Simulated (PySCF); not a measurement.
**Single-point calculation of TeF (charge −1)**

- system: TeF, charge −1
- method: UHF/sbkjc, mp2 (PySCF 2.14.0)

Some settings of this run were made unusual or wrong on purpose.

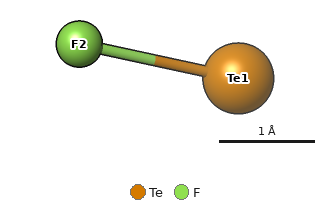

**Figure 1.** The input geometry (ball-and-stick view, seen at a tilt; atoms are numbered from 1 in the order of the input). Bond lengths as drawn: F–Te 1.83 Å.

What the run reported

- outcome: converged
- SCF energy: −31.723082 hartree
- hardware: 1 CPU thread, shared host
- wall time: 0.82 s

What went wrong

Some settings of this run were drawn to be unusual or wrong. It converged; results that depend on the unusual settings are not reference values.

Input
```python
from pyscf import gto, scf, mp

mol = gto.M(
    atom='Te 0 0 0; F 0 0 1.832',
    basis='sbkjc',
    ecp={'Te': 'sbkjc', 'F': 'sbkjc'},
    charge=-1,
    spin=0,
    verbose=3,
)
mf = scf.UHF(mol)
mf.init_guess = 'random'
mf.kernel()
mp.MP2(mf).kernel()
mf.dip_moment()
print('orbital energies (hartree):', [e[max(0, n-3):n+3].round(4) for e, n in zip(mf.mo_energy, mol.nelec)])
```

Command:
```bash
OMP_NUM_THREADS=1 python input.py
```

Output
```
converged SCF energy = -31.7230818695634  <S^2> = -5.3290705e-15  2S+1 = 1
E(UMP2) = -31.8490041014596  E_corr = -0.125922231896283
E(SCS-UMP2) = -31.8459954864085  E_corr = -0.122913616845139

WARN: System has nonzero charge -1; the dipole moment is origin-dependent.
Location of origin: [0. 0. 0.]

Dipole moment(X, Y, Z, Debye):  0.00000,  0.00000, -3.57046
orbital energies (hartree): [array([-0.3454, -0.0741, -0.0741,  0.267 ,  0.4958,  0.4958]), array([-0.3454, -0.0741, -0.0741,  0.267 ,  0.4958,  0.4958])]
```

Hardware used: one thread of Arm Neoverse V1. The machine was shared with other jobs.
